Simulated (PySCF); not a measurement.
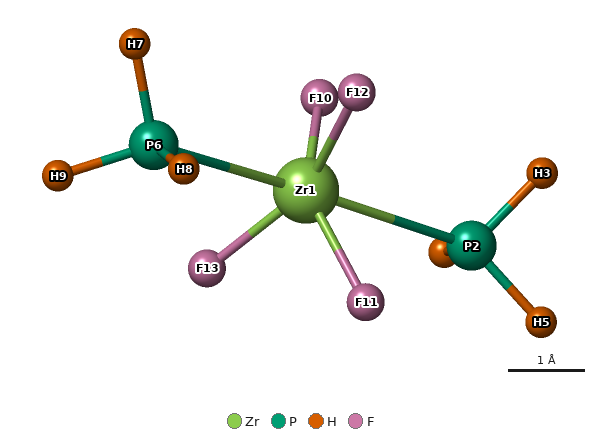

**Figure 1.** The structure as given in the input (ball-and-stick view, seen at a tilt; atoms are numbered from 1 in the order of the input). Sticks mark near contacts. Bond lengths as drawn: F–Zr 1.79 to 1.98 Å, H–P 1.34 to 1.44 Å and P–Zr 2.77 to 2.79 Å.

**Run report: ZrP$_{2}$H$_{6}$F$_{4}$, geometry relaxation (part 1 of 2)**

System: ZrP$_{2}$H$_{6}$F$_{4}$ (trans-Zr(PH3)2F4), SMILES [F][Zr]([F])([F])([F])(<-[PH3])<-[PH3].
Method: PBE0-D3(BJ)/def2-SVP geometry optimisation, gas phase (PySCF 2.14.0).

The run did not end well. It belongs to a series of runs on one base structure; here: trans, PH3.

**Output**
```
step   0  E = -1131.84552638  max force = 0.100243
step   1  E = -1131.87435980  max force = 0.012214
step   2  E = -1131.87702855  max force = 0.006165
step   3  E = -1131.87789939  max force = 0.005001
step   4  E = -1131.87845464  max force = 0.003607
step   5  E = -1131.87881129  max force = 0.005218
step   6  E = -1131.87902599  max force = 0.002046
step   7  E = -1131.87921449  max force = 0.001935
step   8  E = -1131.87936104  max force = 0.002370
step   9  E = -1131.87960643  max force = 0.002844
step  10  E = -1131.88000865  max force = 0.005845
step  11  E = -1131.88084698  max force = 0.004598
step  12  E = -1131.88386263  max force = 0.007124
step  13  E = -1131.88532538  max force = 0.006508
step  14  E = -1131.86690082  max force = 0.026859
step  15  E = -1131.88356036  max force = 0.011199
step  16  E = -1131.88823341  max force = 0.003634
step  17  E = -1131.88982953  max force = 0.003852
step  18  E = -1131.89087547  max force = 0.006100
step  19  E = -1131.89165086  max force = 0.003068
step  20  E = -1131.89213784  max force = 0.002424
step  21  E = -1131.89228236  max force = 0.004781
step  22  E = -1131.89275042  max force = 0.002759
step  23  E = -1131.89290650  max force = 0.002035
step  24  E = -1131.89303385  max force = 0.001545
step  25  E = -1131.89311330  max force = 0.001574
step  26  E = -1131.89320273  max force = 0.001841
step  27  E = -1131.89327136  max force = 0.001302
step  28  E = -1131.89329494  max force = 0.001057
step  29  E = -1131.89334614  max force = 0.000825
step  30  E = -1131.89339792  max force = 0.000616
step  31  E = -1131.89345495  max force = 0.000653
step  32  E = -1131.89361216  max force = 0.001245
step  33  E = -1131.89373402  max force = 0.001527
step  34  E = -1131.89393940  max force = 0.002095
step  35  E = -1131.89409842  max force = 0.001524
step  36  E = -1131.89420473  max force = 0.003117
step  37  E = -1131.89428946  max force = 0.001584
step  38  E = -1131.89431614  max force = 0.000541
step  39  E = -1131.89432971  max force = 0.000652
step  40  E = -1131.89434233  max force = 0.000670
optimisation not converged
```

**Trajectory as extended XYZ (Å, eV, eV/Å), 17 of the 41 frames kept, from step=0 to step=40**
```
13
Properties=species:S:1:pos:R:3:forces:R:3 step=0 energy=-30799.08553
Zr    0.1021   -0.1412    0.0110   -3.4465   5.1547  -0.3763
P    -0.1931    0.0967    2.7567    0.8205  -1.1002   0.0572
H     0.4943    1.0979    3.3853    0.7242   1.1929   0.2536
H     0.5819   -0.9080    3.4319   -0.3250   0.0334  -0.2202
H    -1.2378    0.1424    3.6413   -1.1652  -0.1579   0.5269
P     0.0820   -0.1764   -2.7822    1.0985   0.8043   0.8604
H     1.0372    0.5725   -3.4906    0.4353   0.1574   0.0838
H    -0.9531    0.5619   -3.2562   -1.3752   0.8571  -0.2744
H    -0.0244   -1.1404   -3.7136   -0.1269  -1.6981  -1.1437
F     1.7814   -0.0519    0.7569    2.9425  -0.1125   1.3585
F    -1.8511    0.1020    0.2210    0.4987  -0.0988   0.0430
F     0.2661    1.6925   -0.6685    0.0626   0.0176  -0.3320
F    -0.0551   -1.9003   -0.2708   -0.1435  -5.0499  -0.8368
13
Properties=species:S:1:pos:R:3:forces:R:3 step=2 energy=-30799.94275
Zr    0.0783   -0.1252    0.0024    0.2799   0.0807   0.0141
P    -0.1811    0.0980    2.8619    0.2381   0.0263   0.2663
H     0.5330    1.1875    3.4367   -0.1130  -0.0323  -0.1175
H     0.5476   -0.9239    3.5230   -0.0608  -0.0517   0.0148
H    -1.3244    0.1269    3.7058    0.0159  -0.0082  -0.0951
P     0.0598   -0.1548   -2.8831   -0.1065   0.1372  -0.2419
H     1.0657    0.6038   -3.5356    0.0111  -0.0326   0.0290
H    -1.0552    0.6149   -3.3153    0.0549  -0.0550   0.0128
H    -0.0524   -1.2172   -3.8272    0.0331   0.0604   0.1873
F     1.8374   -0.0557    0.8442   -0.1617  -0.1435   0.0016
F    -1.8101    0.1373    0.2141   -0.3170  -0.0654   0.0792
F     0.3022    1.6937   -0.6550    0.0367  -0.1674  -0.1832
F     0.0299   -2.0374   -0.3496    0.0895   0.2515   0.0325
13
Properties=species:S:1:pos:R:3:forces:R:3 step=5 energy=-30799.99126
Zr    0.0802   -0.0842    0.0000   -0.0819   0.2683  -0.0123
P    -0.1568    0.0718    2.9026    0.0434  -0.0820  -0.0814
H     0.5193    1.1783    3.4726    0.0070   0.0168   0.0370
H     0.5413   -0.9623    3.5764    0.0020   0.0229   0.0302
H    -1.3303    0.0958    3.6973   -0.0170   0.0138  -0.0027
P     0.0337   -0.1363   -2.9054   -0.0534  -0.0046   0.0884
H     1.0580    0.5924   -3.5578    0.0131  -0.0043  -0.0086
H    -1.0760    0.6175   -3.3610   -0.0016   0.0162  -0.0450
H    -0.0710   -1.2323   -3.7981    0.0084  -0.0212  -0.0159
F     1.8321   -0.0507    0.8400   -0.0403  -0.0061   0.0194
F    -1.8223    0.1553    0.2681    0.1063  -0.0392   0.0090
F     0.3380    1.6854   -0.7818    0.0036  -0.1593   0.0204
F     0.0844   -1.9829   -0.3306    0.0105  -0.0213  -0.0385
13
Properties=species:S:1:pos:R:3:forces:R:3 step=8 energy=-30800.00622
Zr    0.0952   -0.0073   -0.0014    0.1219  -0.0985   0.0164
P    -0.1114    0.0459    2.9156   -0.0322   0.0141   0.0352
H     0.5343    1.1478    3.5342    0.0025  -0.0001  -0.0178
H     0.5622   -0.9835    3.6209   -0.0006  -0.0085  -0.0119
H    -1.3152    0.0713    3.6666    0.0104  -0.0191   0.0050
P    -0.0501   -0.1614   -2.9103   -0.0541  -0.0016  -0.0306
H     1.0040    0.5015   -3.5883    0.0101  -0.0167   0.0086
H    -1.1254    0.5847   -3.4579    0.0091  -0.0002  -0.0010
H    -0.1502   -1.3091   -3.7388   -0.0056  -0.0025   0.0097
F     1.8471    0.0292    0.8341    0.0029   0.0336  -0.0075
F    -1.7904    0.2221    0.3440   -0.0243   0.0467  -0.0194
F     0.3911    1.7117   -0.8527   -0.0247   0.0387   0.0011
F     0.1394   -1.9049   -0.3438   -0.0152   0.0142   0.0122
13
Properties=species:S:1:pos:R:3:forces:R:3 step=10 energy=-30800.02384
Zr    0.1969    0.3349   -0.0186   -0.0066  -0.3006  -0.0412
P     0.0533   -0.0488    2.9216   -0.0776   0.0473   0.0981
H     0.6509    0.9760    3.7033   -0.0149   0.0195  -0.0421
H     0.6682   -1.1387    3.5915    0.0086  -0.0293  -0.0792
H    -1.1995   -0.0821    3.5922    0.0483  -0.0323  -0.0167
P    -0.3981   -0.3091   -2.8665    0.0897  -0.1275  -0.1271
H     0.7478    0.0447   -3.6300   -0.0021   0.0168   0.0681
H    -1.3477    0.3137   -3.7213   -0.0228  -0.0169   0.0870
H    -0.5041   -1.6366   -3.3596   -0.1213   0.0062  -0.0108
F     1.9765    0.5213    0.7128   -0.1165   0.1215   0.1002
F    -1.6251    0.7336    0.5060    0.2023   0.1258  -0.0643
F     0.5129    1.8186   -1.2118    0.0152   0.1971   0.0676
F     0.2985   -1.5796   -0.1973   -0.0022  -0.0278  -0.0395
13
Properties=species:S:1:pos:R:3:forces:R:3 step=12 energy=-30800.12872
Zr    0.4035    0.5853   -0.0734   -0.0914   0.2646   0.0947
P     0.1070   -0.1233    2.8032   -0.3663  -0.0767  -0.0972
H     0.6635    0.8199    3.7025    0.0306  -0.0281   0.0270
H     0.6948   -1.3049    3.3211    0.1127   0.0400   0.0209
H    -1.1572   -0.2723    3.4323   -0.0047   0.0082   0.0597
P    -0.6743   -0.4589   -2.7201    0.0807   0.1251  -0.0738
H     0.4532   -0.3699   -3.5819    0.0070  -0.0802   0.0054
H    -1.6077    0.0256   -3.6743   -0.0636   0.0419   0.0606
H    -0.9212   -1.8457   -2.8942   -0.0204   0.0145   0.0094
F     1.9780    0.9966    0.9523    0.1240   0.0807  -0.0835
F    -1.3372    1.2638    0.3557   -0.0612  -0.0882   0.1551
F     0.8107    1.9614   -1.3589    0.1489  -0.3072  -0.0826
F     0.6176   -1.3296   -0.2421    0.1035   0.0054  -0.0957
13
Properties=species:S:1:pos:R:3:forces:R:3 step=15 energy=-30800.12049
Zr    0.5982    0.6907   -0.1199    0.4337   0.0893   0.1852
P     0.0111   -0.1705    2.6875    0.2361  -0.1387  -0.0349
H     0.5243    0.6885    3.6935   -0.0479   0.0163   0.0167
H     0.5553   -1.3819    3.1879    0.0054  -0.0014   0.0641
H    -1.3005   -0.3251    3.2040   -0.0240   0.0283  -0.0245
P    -0.8125   -0.4983   -2.5640    0.0715   0.1819   0.0103
H     0.2494   -0.5622   -3.5030   -0.0007  -0.0261  -0.0744
H    -1.8083   -0.0326   -3.4624   -0.0073   0.0156  -0.0239
H    -1.1451   -1.8781   -2.6017   -0.0237   0.0481   0.0793
F     2.1802    1.2383    0.8121   -0.1351  -0.3024   0.4717
F    -1.0682    1.4399    0.4540   -0.2582   0.1515  -0.0784
F     1.1916    1.9603   -1.4187   -0.3569  -0.1885  -0.5759
F     0.8551   -1.2211   -0.3471    0.1072   0.1260  -0.0151
13
Properties=species:S:1:pos:R:3:forces:R:3 step=18 energy=-30800.31954
Zr    0.7442    0.8512   -0.1462   -0.3137   0.0835   0.0163
P     0.0274   -0.2617    2.5897    0.0309  -0.0044  -0.0426
H     0.4930    0.5153    3.6822   -0.0578   0.0244   0.0105
H     0.5447   -1.5068    3.0344   -0.0034  -0.0117  -0.0063
H    -1.3074   -0.4483    3.0371    0.0065   0.0041   0.0266
P    -0.9006   -0.4858   -2.4108    0.1127   0.0627   0.0053
H     0.1209   -0.7301   -3.3671   -0.0153  -0.0137  -0.0133
H    -1.8933   -0.0772   -3.3422   -0.0333  -0.0119   0.0276
H    -1.3058   -1.8401   -2.2743   -0.0716   0.0167  -0.0038
F     2.0793    1.5317    1.0413    0.0529  -0.0399  -0.0450
F    -0.9130    1.7172    0.2904    0.0238  -0.0412  -0.0070
F     1.2742    1.7230   -1.7610    0.1241  -0.0309   0.0059
F     1.0670   -1.0405   -0.3515    0.1441  -0.0378   0.0258
13
Properties=species:S:1:pos:R:3:forces:R:3 step=20 energy=-30800.35390
Zr    0.8941    0.7846   -0.1237    0.0446   0.1232  -0.1246
P    -0.1546   -0.3094    2.5222    0.1206  -0.0519  -0.0506
H     0.2468    0.4977    3.6180   -0.0361   0.0195   0.0096
H     0.3027   -1.5498    3.0424   -0.0263   0.0104   0.0179
H    -1.5206   -0.4471    2.8847   -0.0018   0.0014  -0.0260
P    -0.8180   -0.4436   -2.3715   -0.0589   0.1239   0.0076
H     0.0288   -0.6884   -3.4834   -0.0210  -0.0969  -0.0087
H    -1.8847    0.1450   -3.1042    0.0327   0.0731   0.0409
H    -1.4053   -1.7339   -2.2786    0.0869  -0.0351   0.0075
F     2.1314    1.4680    1.1632   -0.0225  -0.0720   0.0198
F    -0.7762    1.6894    0.1946   -0.0271   0.0283  -0.0202
F     1.6237    1.6043   -1.6874   -0.0396  -0.0043   0.0239
F     1.3625   -1.0690   -0.3539   -0.0515  -0.1196   0.1030
13
Properties=species:S:1:pos:R:3:forces:R:3 step=22 energy=-30800.37057
Zr    0.9191    0.7554   -0.1111    0.0410  -0.1419  -0.0956
P    -0.2072   -0.3195    2.4817    0.0813  -0.0057   0.0171
H     0.1643    0.4941    3.5842   -0.0437  -0.0006   0.0111
H     0.2341   -1.5575    3.0177   -0.0047  -0.0050   0.0123
H    -1.5821   -0.4556    2.8101   -0.0016   0.0059  -0.0311
P    -0.7579   -0.4109   -2.3620   -0.0396   0.0767  -0.0438
H     0.0266   -0.6453   -3.5212   -0.0055  -0.0626  -0.0024
H    -1.8301    0.2520   -3.0176    0.0164   0.0375   0.0245
H    -1.3763   -1.6878   -2.2922    0.0409  -0.0137   0.0117
F     2.1503    1.4109    1.1950   -0.0238  -0.0134   0.0369
F    -0.7550    1.6756    0.1445    0.0090   0.0522   0.0311
F     1.7003    1.5611   -1.6574   -0.0241   0.0047  -0.0103
F     1.3445   -1.1245   -0.2496   -0.0455   0.0659   0.0385
```

The PBE0-D3(BJ)/def2-SVP geometry optimisation behind this (13 atoms in its input) lasted 9.6 min of wall time on one thread of Arm Neoverse V1, with a peak memory of 0.62 GiB. The host was shared, so the time is rough.
